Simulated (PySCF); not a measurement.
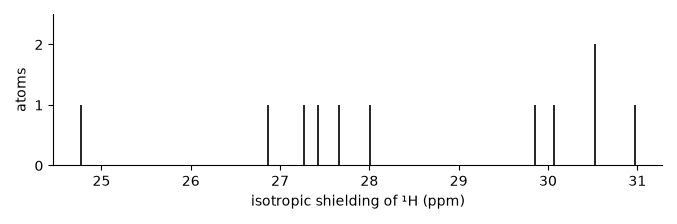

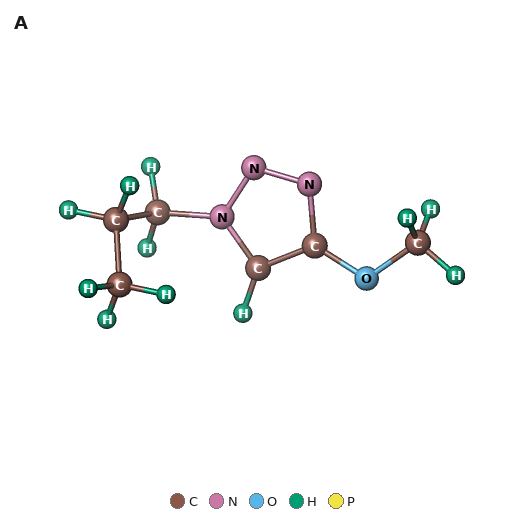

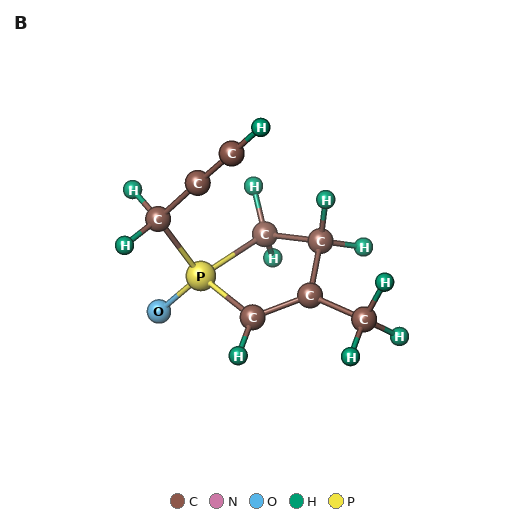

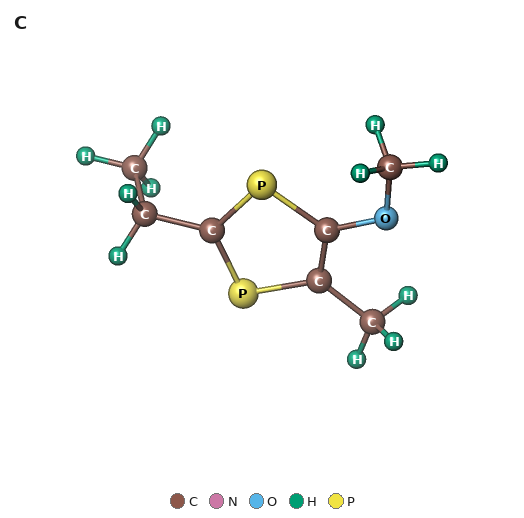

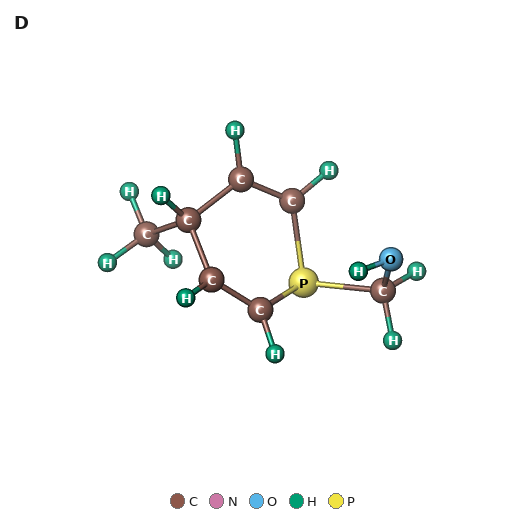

The sticks are computed shieldings of one of the molecules, for one fixed geometry (GFN2-xTB) with near-equal lines merged to their mean. Low shielding means a high chemical shift. Method: GIAO PBE0/pcSseg-1 NMR shielding, non-relativistic, gas phase (PySCF 2.14.0).

Match the spectrum to a structure.

Answer. A, `CCCn1cc(OC)nn1`. Its 11 H atoms give lines at 24.77, 26.87, 27.27, 27.43, 27.66, 28.01, 29.86, 30.07, 30.52 (2 atoms), 30.97 ppm.

The geometry is semi-empirical. Around P such bond lengths and angles can be off by a tenth of an ångström or more and by several degrees, and values that hang on the shape move with them.

Time and hardware: 4 timed runs behind this (PBE0/pcSseg-1 NMR shielding; inputs of 20 to 21 atoms) took 40 to 51 s of wall time each, on one thread of Arm Neoverse V2 (where recorded). Some hosts were shared with other jobs.
